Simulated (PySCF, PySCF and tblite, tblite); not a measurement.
# C4H6BFO2: a path driven as rotation about a bond, and NMR exchange, part 2 of 2

PySCF and tblite. Atoms count from 0. Earlier steps stand in the parts before.

## (9) Shieldings, end: PBE/pcSseg-1

The job: settings as JSON, then the geometry in Å.

```
{"job": {"kind": "nmr", "xc": "PBE", "basis": "pcSseg-1", "pop": false}, "charge": 0, "multiplicity": 1}
C      3.664855     0.520561     0.663868
C      2.576562     0.267602     0.217184
B      1.207475    -0.024689    -0.375022
O      0.412465    -0.842040     0.331319
C     -0.871050    -1.244128    -0.022373
O     -1.610421    -0.277087    -0.727352
C     -2.008880     0.804184     0.018563
F     -2.994773     0.445303     0.908106
H      4.616609     0.738359     1.055669
H      0.883014     0.470786    -1.396459
H     -0.820503    -2.110607    -0.693758
H     -1.389353    -1.525468     0.906886
H     -2.444091     1.537859    -0.667244
H     -1.198201     1.242819     0.620637
```

The log of the run:

```text
coarse grid: 12408 points
cycle   1  E = -430.3352403174  dE =  1.027e+00  |g| = 9.625e-01  |ddm| = 3.344e+00
cycle   2  E = -429.9022018568  dE =  4.330e-01  |g| = 1.789e+00  |ddm| = 2.005e+00
cycle   3  E = -430.4669122644  dE = -5.647e-01  |g| = 3.777e-01  |ddm| = 1.495e+00
cycle   4  E = -430.4960631948  dE = -2.915e-02  |g| = 1.693e-01  |ddm| = 3.635e-01
cycle   5  E = -430.5016506092  dE = -5.587e-03  |g| = 8.063e-02  |ddm| = 1.475e-01
cycle   6  E = -430.5031564949  dE = -1.506e-03  |g| = 2.229e-02  |ddm| = 6.289e-02
cycle   7  E = -430.5032403882  dE = -8.389e-05  |g| = 7.487e-03  |ddm| = 1.860e-02
cycle   8  E = -430.5032512133  dE = -1.083e-05  |g| = 2.047e-03  |ddm| = 6.837e-03
cycle   9  E = -430.5032520820  dE = -8.687e-07  |g| = 6.567e-04  |ddm| = 1.845e-03
final grid: 122296 points
cycle  10  E = -430.6048116039  dE = -2.876e-05  |g| = 2.101e-02  |ddm| = 4.156e-02
cycle  11  E = -430.6045971557  dE =  2.144e-04  |g| = 4.056e-02  |ddm| = 3.443e-02
cycle  12  E = -430.6048878672  dE = -2.907e-04  |g| = 5.099e-03  |ddm| = 2.451e-02
cycle  13  E = -430.6048931991  dE = -5.332e-06  |g| = 1.735e-03  |ddm| = 4.620e-03
cycle  14  E = -430.6048938142  dE = -6.151e-07  |g| = 6.471e-04  |ddm| = 1.458e-03
cycle  15  E = -430.6048939072  dE = -9.301e-08  |g| = 2.494e-04  |ddm| = 5.296e-04
cycle  16  E = -430.6048939202  dE = -1.300e-08  |g| = 4.760e-05  |ddm| = 1.726e-04
cycle  17  E = -430.6048939206  dE = -4.213e-10  |g| = 1.686e-05  |ddm| = 4.377e-05
converged SCF energy = -430.6048939206

GIAO shielding tensors (ppm)
atom      isotropic    diamagn.    paramagn.     s11        s22        s33       span
  0 C       78.220     259.227    -181.007      7.790     20.985    205.886    198.097
  1 C       86.443     255.710    -169.267    -12.199    -10.974    282.503    294.702
  2 B       63.673     196.851    -133.178     29.778     51.609    109.631     79.853
  3 O       91.946     395.156    -303.211   -124.982    109.573    291.246    416.227
  4 C       88.396     241.945    -153.549     62.876     91.473    110.839     47.963
  5 O      200.230     395.097    -194.868    156.677    167.057    276.955    120.279
  6 C       77.968     244.600    -166.633     47.606     73.657    112.640     65.034
  7 F      345.021     470.260    -125.239    234.693    368.007    432.362    197.669
  8 H       28.992      33.639      -4.647     25.149     25.445     36.381     11.232
  9 H       26.404      31.039      -4.634     24.209     26.027     28.978      4.769
 10 H       25.988      27.633      -1.646     21.539     26.295     30.130      8.591
 11 H       25.564      28.305      -2.741     21.107     26.857     28.727      7.620
 12 H       25.914      27.726      -1.812     21.422     26.257     30.062      8.640
 13 H       25.798      30.837      -5.039     21.242     27.467     28.686      7.444
```

Run time: 24 s. Hardware: 1 thread of Arm Neoverse V2, shared host; peak memory 0.59 GiB.

In short: HOMO -6.90 eV, LUMO -2.33 eV; dipole 0.59 D.

## (10) Kinetics and line shapes

The job: settings as JSON, then the geometry in Å.

```
{"job": {"smiles": "C#CBOCOCF", "charge": 0, "mult": 1, "motion": "rotation", "what": "boronate", "atoms": [2, 3], "drives": [{"terms": [["t", [1, 2, 3, 4], 0.5], ["t", [9, 2, 3, 4], 0.5]], "by": 180, "n": 12}], "study": "path", "level": {"kind": "nmr", "xc": "PBE", "basis": "pcSseg-1"}, "fields": [60, 90, 400], "first": 2, "seed": 596, "kind": "path"}, "charge": 0, "multiplicity": 1}
C      3.382872    -0.639176    -0.109417
C      2.495716     0.082028     0.267318
B      1.369695     0.993331     0.741152
O      0.080973     0.636291     0.750915
C     -0.415422    -0.584612     0.295149
O     -1.231247    -0.397215    -0.835576
C     -2.408228     0.267772    -0.589976
F     -3.286548    -0.536388     0.100590
H      4.169262    -1.257427    -0.436057
H      1.591027     2.072053     1.144340
H      0.387058    -1.256560    -0.032595
H     -0.992124    -1.045898     1.111979
H     -2.869696     0.493343    -1.556401
H     -2.274016     1.171986     0.021318
```

The log of the run:

```text
stationary points (kcal/mol above the start)
  n  kind          group   xTB      DFT    lowest mode
  0  minimum      C1       0.00     0.00      19.2
  1  saddle       C1      11.71    13.69    -250.1
  2  minimum      C1       1.19     1.97      39.9

GFN2-xTB energies: T/K, barrier G, reaction G (kcal/mol), k forward, k back (1/s)
 150.00    10.52     0.96    0.00145      0.037
 200.00    10.51     0.95       13.5        149
 250.00    10.51     0.94   3.38e+03   2.25e+04
 298.15    10.51     0.93   1.22e+05   5.83e+05
 350.00    10.52     0.91   1.95e+06   7.21e+06
 400.00    10.54     0.89   1.44e+07   4.44e+07
 500.00    10.61     0.86    2.4e+08   5.71e+08

PBE/pcSseg-1 + D3(BJ) energies: T/K, barrier G, reaction G (kcal/mol), k forward, k back (1/s)
 150.00    12.50     1.74    1.9e-06   0.000653
 200.00    12.49     1.73      0.093       7.23
 250.00    12.49     1.72         63   1.99e+03
 298.15    12.49     1.70   4.33e+03   7.65e+04
 350.00    12.50     1.68   1.14e+05   1.28e+06
 400.00    12.52     1.67    1.2e+06   9.76e+06
 500.00    12.59     1.63   3.28e+07    1.7e+08
```

Barriers by level (kcal/mol; entropies in cal/(mol K)). Zero-point and thermal terms come from xTB in every row. ΔG‡ leaves symmetry out; the rate counts one path; effective ΔG‡, where given, is the barrier that would give that rate by Eyring's equation alone:

```tsv
level	ΔE‡	with zero-point	ΔH‡	ΔS‡	ΔG‡ (298 K)	ΔE of reaction	k at 298 K (1/s)	effective ΔG‡
GFN2-xTB	11.71	10.55	10.47	-0.1	10.51	1.19	1.2e+05	10.51
PBE/pcSseg-1 + D3(BJ)	13.69	12.53	12.45	-0.1	12.49	1.97	4.3e+03	12.49
```

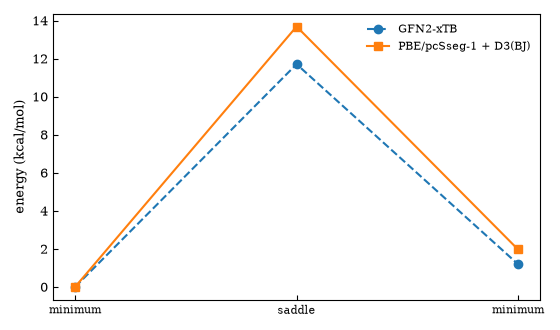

The xTB stationary points, at both levels.

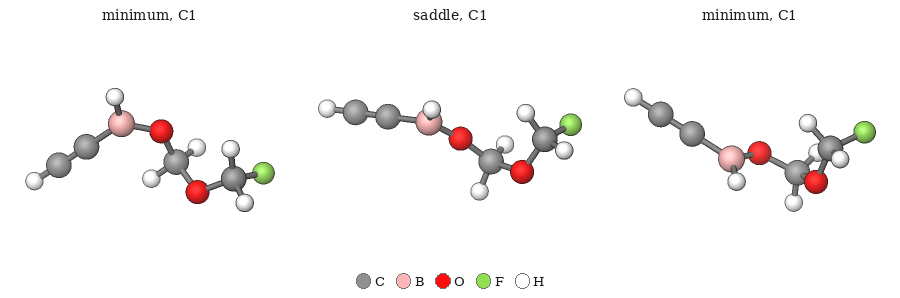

The stationary points in order.

Sites that the driver pairs across this motion, and where their lines would merge (no couplings; faster rotations or exchange between molecules can average them sooner):

```tsv
nucleus	sites: shielding (ppm)	proton frequency (MHz)	spread (Hz)	coalescence (K)	lines at 298 K
17O	O5: 186.3; O5 (end): 200.2	400	755	not given	–
13C	C1: 91.6; C1 (end): 86.4	400	518	not given	–
17O	O3: 86.9; O3 (end): 91.9	400	274	not given	–
1H	H10: 25.43; H10 (end): 25.99	400	224	not given	–
1H	H13: 25.26; H13 (end): 25.80	400	216	not given	–
13C	C0: 76.5; C0 (end): 78.2	400	176	not given	–
11B	B2: 62.4; B2 (end): 63.7	400	167	not given	–
13C	C6: 76.4; C6 (end): 78.0	400	161	not given	–
```

A dash: the driver gave no coalescence for this row (it judged the minor form too scarce).

Rows that set an atom against itself at the end compare its shielding in the two forms.

Lines of quadrupolar nuclei are broad, so their coalescence could hardly be seen.

## (11) Outcome

This closing draws on all 2 parts.

| quantity | value |
| --- | --- |
| barrier (PBE/pcSseg-1 + D3(BJ)) | ΔE‡ 13.7, ΔG‡(298 K) 12.5 kcal/mol |
| barrier (GFN2-xTB) | ΔE‡ 11.7 kcal/mol |
| rate at 298 K | 4.3e+03 s⁻¹ |
| end of the path | 2.0 kcal/mol from the start |
| stages that failed or stayed incomplete | 1 |

**Reading.** The saddle has a nearly straight angle, B2–O3–C4 (171°), which it lacks at the start: the motion passes through an in-plane inversion or a T-shaped form rather than a plain rotation or pyramidal inversion. The barrier is 13.7 kcal/mol at the DFT level (xTB: 11.7); with thermal terms and the count of paths the DFT value gives a rate of 4.3e+03 s⁻¹ at 298 K. An error of 1.4 kcal/mol changes that rate tenfold.
